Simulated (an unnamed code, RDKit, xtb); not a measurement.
# Isomers of C3H4F2S, a sample narrowed down

Which of a sample of isomers of C3H4F2S is the most stable in the gas at 298.15 K, and what are its properties? The sample is small against all isomers, and the most stable one of this formula need not be in it.

The funnel: GFN2-xTB relaxations, single points with a density functional, relaxations at PBE0-D3(BJ)/def2-SVP, harmonic vibrations, and a last energy at a higher level. All values are calculated.

### 1 Candidates

Isomers were taken from a list of plausible structures; this is a sample, not all of them. That gives 9 candidates.

```csv
label,SMILES,spin
c040,F[C@@H]1C[C@H](F)S1,singlet
c279,C=CSC(F)F,singlet
c282,CC(=S)C(F)F,singlet
c288,FC1(F)CSC1,singlet
c384,FC[C@]1(F)CS1,singlet
c463,C=C(F)SCF,singlet
c738,FCC(=S)CF,singlet
c773,FC[C@@H]1S[C@H]1F,singlet
c931,CS/C(F)=C/F,singlet
```

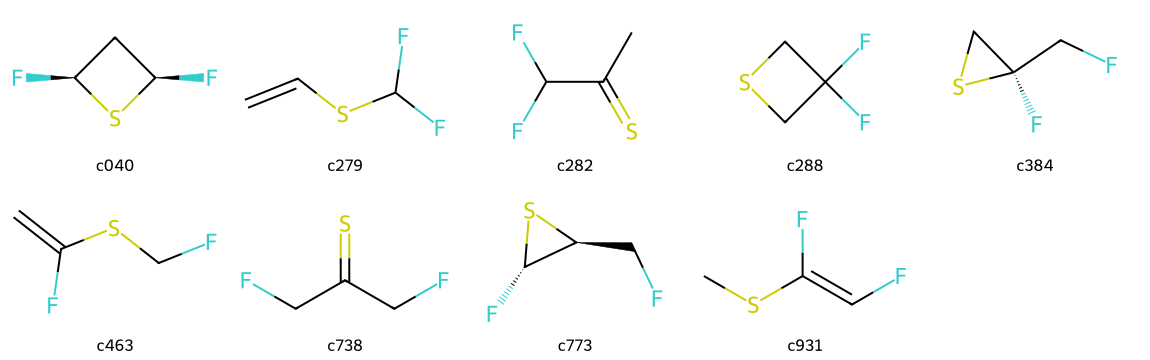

Structural formulas of the candidates.

Candidates are built by distance geometry, with a force field where one applies, in up to four conformers (letters a to d).

### 2 Cheap relaxation of all starts

All 13 starts are relaxed the same way. One of them, c279a (taken from a list of plausible isomers, embedded by distance geometry and MMFF94), in full:

Input file start.xyz:

```xyz
10
c279a
C     -0.845161     0.781336    -0.687226
C     -0.520130    -0.505778    -0.933433
C      0.125371    -2.767287    -2.249313
F     -0.899189    -3.361521    -1.639594
F      1.190264    -2.932621    -1.460430
S     -0.290349    -1.033601    -2.525579
H     -0.943036     1.530235    -1.485957
H     -1.020574     1.098703     0.337914
H     -0.417637    -1.205434    -0.116190
H      0.315333    -3.278749    -3.173965
```

Started as:

```console
xtb start.xyz --gfn 2 --opt
```

Output, cut to the lines that bear on the results:

```text
* xtb version 6.7.1
[...]
          :  # basis functions                  34          :
[...]
          :  # electrons                        36          :
[...]
          :  Hamiltonian                  GFN2-xTB          :
[...]
          :  net charge                          0          :
          :  unpaired electrons                  0          :
[...]
   *** convergence criteria satisfied after 11 iterations ***
[...]
   *** GEOMETRY OPTIMIZATION CONVERGED AFTER 7 ITERATIONS ***
[...]
   *** convergence criteria satisfied after 3 iterations ***
[...]
         ::                     SUMMARY                     ::
         :::::::::::::::::::::::::::::::::::::::::::::::::::::
         :: total energy             -21.125090285268 Eh    ::
         :: gradient norm              0.000321860809 Eh/a0 ::
         :: HOMO-LUMO gap              4.239841538177 eV    ::
         ::.................................................::
         :: SCC energy               -21.287134274651 Eh    ::
         :: -> isotropic ES            0.027439115295 Eh    ::
         :: -> anisotropic ES          0.002323356471 Eh    ::
         :: -> anisotropic XC         -0.001772288417 Eh    ::
         :: -> dispersion             -0.005883181958 Eh    ::
         :: repulsion energy           0.162043989383 Eh    ::
         :: add. restraining           0.000000000000 Eh    ::
         :: total charge              -0.000000000000 e     ::
         :::::::::::::::::::::::::::::::::::::::::::::::::::::
[...]
        18        2.0000           -0.3942757             -10.7288 (HOMO)
        19                         -0.2384644              -6.4889 (LUMO)
[...]
     #   Z          covCN         q      C6AA      α(0)
     1   6 C        2.883    -0.093    30.322     9.028
     2   6 C        2.879     0.015    27.677     8.625
     3   6 C        3.460     0.332    17.451     6.293
     4   9 F        0.804    -0.205    11.283     3.968
     5   9 F        0.804    -0.205    11.284     3.968
     6  16 S        2.027    -0.109   145.599    20.309
     7   1 H        0.926     0.060     2.197     2.318
     8   1 H        0.926     0.060     2.195     2.317
     9   1 H        0.926     0.067     2.118     2.276
    10   1 H        0.924     0.076     2.017     2.221
[...]
     #   Z sym  total        # sym  WBO       # sym  WBO       # sym  WBO
 ---------------------------------------------------------------------------
     1   6 C    3.990 --     2 C    1.936     7 H    0.973     8 H    0.967
                             6 S    0.104
     2   6 C    3.955 --     1 C    1.936     6 S    1.042     9 H    0.959
     3   6 C    3.859 --     4 F    0.967     5 F    0.967     6 S    0.963
                            10 H    0.947
     4   9 F    1.078 --     3 C    0.967
     5   9 F    1.078 --     3 C    0.967
     6  16 S    2.247 --     2 C    1.042     3 C    0.963     1 C    0.104
     7   1 H    0.996 --     1 C    0.973
     8   1 H    0.996 --     1 C    0.967
     9   1 H    0.996 --     2 C    0.959
    10   1 H    0.994 --     3 C    0.947
 ---------------------------------------------------------------------------
[...]
molecular dipole:
                 x           y           z       tot (Debye)
 q only:       -0.078       0.415      -0.214
   full:       -0.048       0.238      -0.092       0.661
molecular quadrupole (traceless):
[...]
          | TOTAL ENERGY              -21.125090285268 Eh   |
          | GRADIENT NORM               0.000321860809 Eh/α |
          | HOMO-LUMO GAP               4.239841538177 eV   |
           -------------------------------------------------
[...]
```

### 3 What the search left

13 of the 13 relaxations converged. 13 distinct structures remain:

| label | start | SMILES after | spin | energy (kcal/mol) |
| --- | --- | --- | --- | --- |
| c288a | drawn | FC1(F)CSC1 | singlet | 0.0 |
| c040a | drawn | F[C@@H]1C[C@H](F)S1 | singlet | 5.5 |
| c773a | drawn | FC[C@@H]1S[C@H]1F | singlet | 9.5 |
| c282a | drawn | CC(=S)C(F)F | singlet | 9.6 |
| c773b | drawn | FC[C@@H]1S[C@H]1F | singlet | 10.4 |
| c384a | drawn | FC[C@]1(F)CS1 | singlet | 10.5 |
| c384b | drawn | FC[C@]1(F)CS1 | singlet | 12.1 |
| c738a | drawn | FCC(=S)CF | singlet | 15.8 |
| c463b | drawn | C=C(F)SCF | singlet | 21.5 |
| c279a | drawn | C=CSC(F)F | singlet | 21.9 |
| c931a | drawn | CS/C(F)=C/F | singlet | 22.0 |
| c463a | drawn | C=C(F)SCF | singlet | 23.3 |
| c279b | drawn | C=CSC(F)F | singlet | 23.6 |

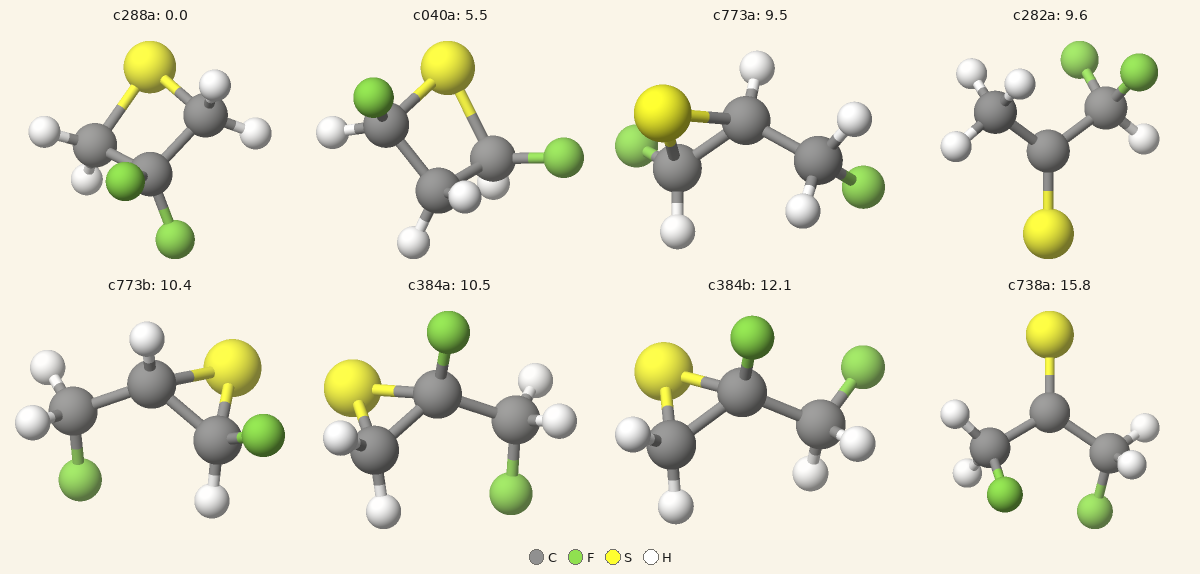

The 8 lowest minima that did not fall apart, with their GFN2-xTB energies in kcal/mol.

### 4 Single points on the low minima

A choice of the minima (the low ones first, few conformers of a pattern, up to a cap) and the lowest that fell apart get a single point at r2SCAN-D4/def2-SVP on the tight-binding geometry, and one at HF/STO-3G for comparison. The lowest singlets are also tried as triplets at the same geometry (label ending in t). The first, c288a:

Input file input.yaml:

```yaml
crystal:
  periodic: [false, false, false]
  atoms:
    - {symbol: C, position_ang: [0.546658, 1.142946, 0.434541]}
    - {symbol: C, position_ang: [1.644900, 2.182569, 0.627569]}
    - {symbol: C, position_ang: [1.105587, 0.058076, 1.348222]}
    - {symbol: F, position_ang: [-0.683414, 1.580480, 0.803842]}
    - {symbol: F, position_ang: [0.402263, 0.742106, -0.854786]}
    - {symbol: S, position_ang: [2.548063, 1.095841, 1.793538]}
    - {symbol: H, position_ang: [1.296657, 3.104774, 1.087720]}
    - {symbol: H, position_ang: [2.207996, 2.390750, -0.279600]}
    - {symbol: H, position_ang: [1.385956, -0.850515, 0.819347]}
    - {symbol: H, position_ang: [0.465881, -0.169189, 2.198075]}
basis:
  gaussian: {orbitals: def2-SVP}
hamiltonian: {xc: r2scan, dispersion: d4}
scf: {lower_state_search: off}
```

Started as:

```console
dft run input.yaml --threads 2 --pin off --max-ram 4350MiB --events-out events.jsonl --progress --plain --runs-dir runs
```

Output, cut to the lines that bear on the results:

```text
Warning: RAYON_NUM_THREADS=2 ignored (pool sized by the plan → 2); use --threads N
Functional definition: r2SCAN
  name "r2SCAN"
[...]
1207 factors; their error is unknown
[...]
mean field -19429.89613920 eV, -714.0355130589 hartree, gradient 1.6e-6 eV, S^2 0.000000; 0 other end points of the search recorded, 0 dependent functions left out
reference -19429.89614648 eV, -714.0355133265 hartree; 28, 28 occupied and 80, 80 virtual orbitals, 1207 factors
Total energy: -19429.94997793 eV, -714.0374915957 hartree
Checks for a lower state left out: stability, starts, cluster_reference, orbital_swaps, neighbouring_geometries, increment
```

Wall time 3.6 s (2 threads of Intel Xeon, shared host); peak memory 0.14 GiB.

Relative energies in kcal/mol, each column from its lowest structure that stays in one piece:

```csv
label,SMILES,spin,GFN2-xTB,HF/STO-3G,r2SCAN-D4/def2-SVP
c288a,FC1(F)CSC1,singlet,0.0,0.0,0.0
c282a,CC(=S)C(F)F,singlet,9.6,33.4,0.4
c040a,F[C@@H]1C[C@H](F)S1,singlet,5.5,5.4,7.8
c384a,FC[C@]1(F)CS1,singlet,10.5,27.1,10.5
c384b,FC[C@]1(F)CS1,singlet,12.1,26.6,11.1
c773a,FC[C@@H]1S[C@H]1F,singlet,9.5,27.4,11.3
c773b,FC[C@@H]1S[C@H]1F,singlet,10.4,27.7,11.4
c279a,C=CSC(F)F,singlet,21.9,30.8,11.7
c279b,C=CSC(F)F,singlet,23.6,32.9,13.7
c738a,FCC(=S)CF,singlet,15.8,44.3,14.7
c463b,C=C(F)SCF,singlet,21.5,32.1,17.2
c931a,CS/C(F)=C/F,singlet,22.0,30.1,21.9
c463a,C=C(F)SCF,singlet,23.3,35.3,22.5
c282at,CC(=S)C(F)F,triplet,–,–,44.0
c288at,FC1(F)CSC1,triplet,–,–,105.7
c040at,F[C@@H]1C[C@H](F)S1,triplet,–,–,119.5
```

### 5 Third filter: density-functional geometries

6 candidates are relaxed at PBE0-D3(BJ)/def2-SVP (chosen among the lowest in one piece, one conformer a pattern). The first, c288a:

input.yaml: that of step 4 with these lines changed.

```diff
@@ -15,3 +15,4 @@
   gaussian: {orbitals: def2-SVP}
-hamiltonian: {xc: r2scan, dispersion: d4}
+hamiltonian: {xc: pbe0, dispersion: d3bj}
 scf: {lower_state_search: off}
+relax: {f_tol: 0.003}
```

Started as:

```console
dft run input.yaml --threads 2 --pin off --max-ram 4350MiB --events-out events.jsonl --progress --plain --runs-dir runs
```

Output, cut to the lines that bear on the results:

```text
Warning: RAYON_NUM_THREADS=2 ignored (pool sized by the plan → 2); use --threads N
[...]
Functional definition: PBE0
  name "PBE0"
[...]
1175 factors; integrals over basis functions are off by at most 2.5e-4 eV
[...]
mean field -19422.26944238 eV, -713.7552371205 hartree, gradient 1.4e-6 eV, S^2 0.000000; 0 other end points of the search recorded, 0 dependent functions left out
[...]
reference -19422.26946281 eV, -713.7552378714 hartree; 28, 28 occupied and 80, 80 virtual orbitals, 1175 factors
relax step   1: F+E_penalty+E_count = -19422.46232445 eV  Δ(F+E_penalty+E_count) = +0.000e0 eV  max|allowed force component| = 5.643e-1 eV/Å  Δτ_max = 0.0000 Å  (15 SCF iters, accepted)
[...]
relax step   6: F+E_penalty+E_count = -19422.48812060 eV  Δ(F+E_penalty+E_count) = -3.853e-5 eV  max|allowed force component| = 2.570e-2 eV/Å  Δτ_max = 0.0132 Å  (20 SCF iters, accepted)
[...]
Atom 1 at     1.656681     2.177432     0.610635 Å, force     0.002791     0.000398    -0.000097 eV/Å
Atom 2 at     1.116094     0.046820     1.333152 Å, force     0.002319    -0.001519     0.000559 eV/Å
Atom 3 at    -0.630228     1.622845     0.969107 Å, force    -0.001015     0.000251    -0.000025 eV/Å
Atom 4 at     0.288950     0.786825    -0.808476 Å, force     0.000321     0.000280     0.001030 eV/Å
Atom 5 at     2.407626     1.189523     1.964216 Å, force    -0.001168    -0.000023    -0.000911 eV/Å
Atom 6 at     1.311733     3.178735     0.902145 Å, force     0.000135    -0.001440    -0.000409 eV/Å
Atom 7 at     2.290847     2.231118    -0.285379 Å, force    -0.000835     0.000074     0.001314 eV/Å
Atom 8 at     1.527193    -0.778670     0.735277 Å, force    -0.000587     0.001063     0.000980 eV/Å
Atom 9 at     0.420509    -0.333845     2.093303 Å, force     0.000678     0.000713    -0.001135 eV/Å
Dipole moment:     0.116777    -0.042675    -0.038472 e Å
Checks for a lower state left out: stability, starts, cluster_reference, orbital_swaps, neighbouring_geometries, increment
```

Wall time 78 s (2 threads of Intel Xeon, shared host); peak memory 0.23 GiB.

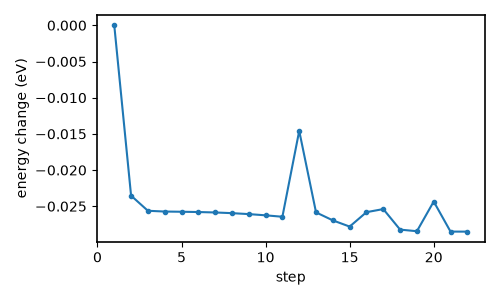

Energy along the run, all evaluated steps.

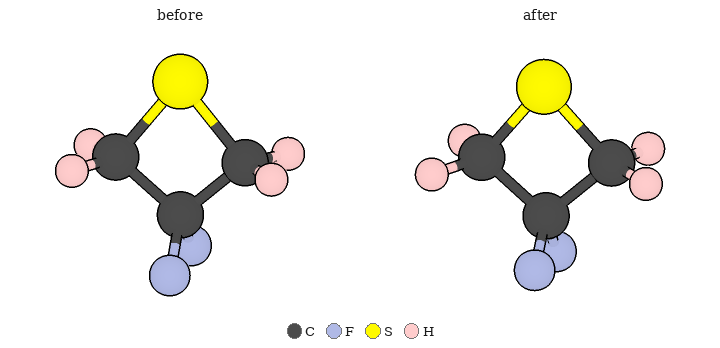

Before and after, at one scale.

After the run. Bond lengths: C1–C2 1.526 Å, C1–C3 1.526 Å, C1–F4 1.349 Å, C1–F5 1.348 Å, C2–S6 1.836 Å, C3–S6 1.836 Å, C2–H7 1.098 Å, C2–H8 1.099 Å, C3–H9 1.099 Å, C3–H10 1.098 Å. Some angles: C1–C2–S6 90.7°, C2–C1–C3 98.6°, C2–C1–F4 111.6°, C2–C1–F5 114.0°, C3–C1–F4 111.6°, C3–C1–F5 114.0°, F4–C1–F5 107.1°, C1–C3–S6 90.7°, C2–S6–C3 78.1°, C1–C2–H7 113.8°.

### 6 After refinement

| label | spin | r2SCAN-D4/def2-SVP (kcal/mol) | PBE0-D3(BJ)/def2-SVP, relaxed (kcal/mol) | time |
| --- | --- | --- | --- | --- |
| c288a | singlet | 0.0 | 0.0 | 78 s |
| c282a | singlet | 0.4 | 3.8 | 15 s |
| c040a | singlet | 7.8 | 8.3 | 33 s |
| c384a | singlet | 10.5 | 11.4 | 28 s |
| c773a | singlet | 11.3 | 12.1 | 25 s |
| c279a | singlet | 11.7 | 14.8 | 75 s |

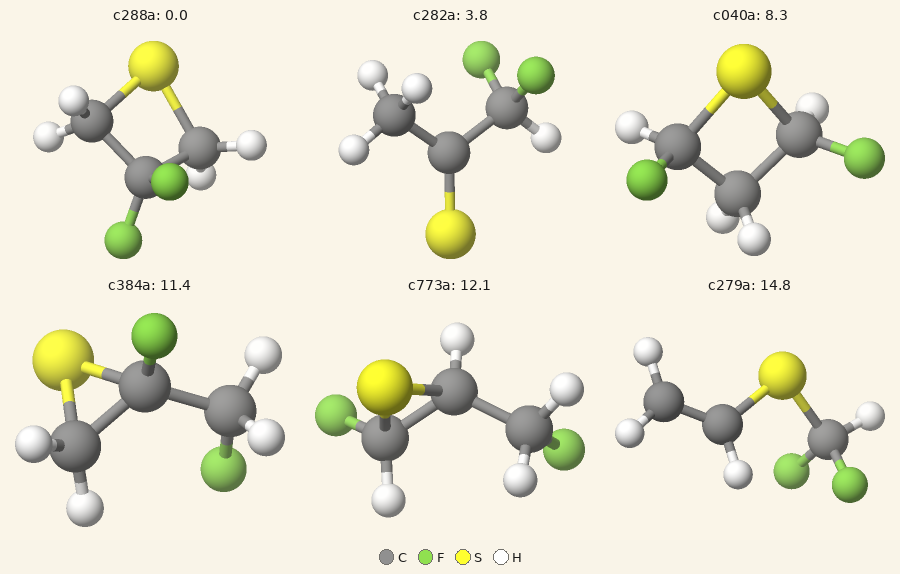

The relaxed structures, with energies at PBE0-D3(BJ)/def2-SVP in kcal/mol.

### 7 Harmonic analysis of the finalists

The lowest few in one piece go on as finalists (c773a, c279a drop out). Harmonic vibrations at PBE0-D3(BJ)/def2-SVP test each finalist and give the zero-point energy and the thermal terms. The first, c288a:

Input file input.yaml:

```yaml
crystal:
  periodic: [false, false, false]
  atoms:
    - {symbol: C, position_ang: [0.531143, 1.157054, 0.464488]}
    - {symbol: C, position_ang: [1.656681, 2.177432, 0.610635]}
    - {symbol: C, position_ang: [1.116094, 0.046820, 1.333152]}
    - {symbol: F, position_ang: [-0.630228, 1.622845, 0.969107]}
    - {symbol: F, position_ang: [0.288950, 0.786825, -0.808476]}
    - {symbol: S, position_ang: [2.407626, 1.189523, 1.964216]}
    - {symbol: H, position_ang: [1.311733, 3.178735, 0.902145]}
    - {symbol: H, position_ang: [2.290847, 2.231118, -0.285379]}
    - {symbol: H, position_ang: [1.527193, -0.778670, 0.735277]}
    - {symbol: H, position_ang: [0.420509, -0.333845, 2.093303]}
basis:
  gaussian:
    orbitals: def2-SVP
hamiltonian:
  xc: {name: PBE0}
  dispersion: d3bj
scf:
  lower_state_search: "off"
phonons: {}
```

Started as:

```console
dft run input.yaml --threads 2 --pin off --max-ram 4350MiB --events-out events.jsonl --progress --plain --runs-dir runs
```

Output, cut to the lines that bear on the results:

```text
Warning: RAYON_NUM_THREADS=2 ignored (pool sized by the plan → 2); use --threads N
Functional definition: PBE0
  name "PBE0"
[...]
1175 factors; integrals over basis functions are off by at most 2.3e-4 eV
[...]
mean field -19422.29757796 eV, -713.7562710839 hartree, gradient 8.1e-6 eV, S^2 0.000000; 0 other end points of the search recorded, 0 dependent functions left out
[...]
reference -19422.29759754 eV, -713.7562718035 hartree; 28, 28 occupied and 80, 80 virtual orbitals, 1175 factors
[...]
1175 factors; integrals over basis functions are off by at most 2.2e-4 eV
mean field -19422.29740356 eV, -713.7562646746 hartree, gradient 2.3e-6 eV, S^2 0.000000; 0 other end points of the search recorded, 0 dependent functions left out
[...]
reference -19422.29742314 eV, -713.7562653944 hartree; 28, 28 occupied and 80, 80 virtual orbitals, 1175 factors
[...]
Atom 3 at    -0.630228     1.622845     0.969107 Å, force    -0.000974     0.000248     0.000004 eV/Å
Atom 4 at     0.288950     0.786825    -0.808476 Å, force     0.000429     0.000269     0.001115 eV/Å
Atom 5 at     2.407626     1.189523     1.964216 Å, force    -0.000957    -0.000034    -0.000816 eV/Å
Atom 6 at     1.311733     3.178735     0.902145 Å, force     0.000221    -0.001369    -0.000354 eV/Å
Atom 7 at     2.290847     2.231118    -0.285379 Å, force    -0.000817     0.000074     0.001344 eV/Å
Atom 8 at     1.527193    -0.778670     0.735277 Å, force    -0.000564     0.001073     0.001005 eV/Å
Atom 9 at     0.420509    -0.333845     2.093303 Å, force     0.000734     0.000654    -0.001040 eV/Å
Dipole moment:     0.116775    -0.042675    -0.038471 e Å
Vibrations: 57.74 333.96 383.29 431.79 506.10 599.07 732.68 761.98 856.85 859.15 905.28 1001.94 1035.33 1150.96 1167.54 1254.21 1302.43 1334.40 1428.64 1456.02 3105.32 3107.97 3188.30 3189.17 cm⁻¹, zero-point energy 1.869070 eV
Checks for a lower state left out: stability, starts, cluster_reference, orbital_swaps, neighbouring_geometries, increment
```

Run time: 89 s. Hardware: 2 threads of Intel Xeon, shared host; peak memory 0.23 GiB.

### 8 Zero-point energy and free-energy terms

At 298.15 K and 1 atm, ideal gas, rigid rotor and harmonic oscillator:

```csv
label,SMILES,spin,point group,lowest mode (cm⁻¹),zero-point (kcal/mol),G − E (kcal/mol)
c288a,FC1(F)CSC1,singlet,Cs,58,43.1,24.2
c282a,CC(=S)C(F)F,singlet,Cs,49,42.7,22.9
c040a,F[C@@H]1C[C@H](F)S1,singlet,Cs,59,43.6,24.6
c384a,FC[C@]1(F)CS1,singlet,C1,119,43.1,23.8
```

Chiral structures get −RT ln 2 for their mirror image.

### 9 Last filter: a higher level

Each finalist gets a single point at CCSD(T)/def2-SVP + MP2/def2-TZVPP - MP2/def2-SVP.

c288a, CCSD(T)/def2-SVP:

input.yaml: that of step 7 with these lines changed.

```diff
@@ -1 +1,4 @@
+basis:
+  gaussian:
+    orbitals: def2-SVP
 crystal:
@@ -13,10 +16,6 @@
     - {symbol: H, position_ang: [0.420509, -0.333845, 2.093303]}
-basis:
-  gaussian:
-    orbitals: def2-SVP
-hamiltonian:
-  xc: {name: PBE0}
-  dispersion: d3bj
-scf:
-  lower_state_search: "off"
-phonons: {}
+magnetization:
+  spin_polarized: false
+correlation:
+  method: ccsd_t
+  frozen_orbitals: {S: 5, F: 1, C: 1, H: 0}
```

Started as:

```console
dft run input.yaml --threads 2 --pin off --max-ram 4350MiB --events-out events.jsonl --progress --plain --runs-dir runs
```

Output, cut to the lines that bear on the results:

```text
Warning: RAYON_NUM_THREADS=2 ignored (pool sized by the plan → 2); use --threads N
Functional definition: HF
  name "HF"
[...]
1065 factors; integrals over basis functions are off by at most 1.1e-3 eV
[...]
mean field -19372.94152788 eV, -711.9424696980 hartree, gradient 1.3e-6 eV, S^2 0.000000; 0 other end points of the search recorded, 0 dependent functions left out
10 core orbitals not correlated: weight in the atoms' cores, before any rotation towards them, 1.000 or more for the frozen orbitals, at most 0.000 for the correlated occupied ones
reference -19372.94152788 eV, -711.9424696980 hartree; 18, 18 occupied and 80, 80 virtual orbitals, 1065 factors
second order -24.44346666 eV of doubles, -0.00000000 eV of singles
cycle   1  -24.95983967 eV  change   -5.2e-1 eV  update   1.0e-1
[...]
cycle   9  -25.65807619 eV  change   -2.5e-7 eV  update   1.8e-5
perturbative correction -0.70213598 eV, -0.0258030212 hartree
Total energy: -19399.30174004 eV, -712.9111896275 hartree
```

It took 6.3 s on 2 threads of Intel Xeon, shared host; peak memory 0.44 GiB.

(Continued in part 2 of 2.)
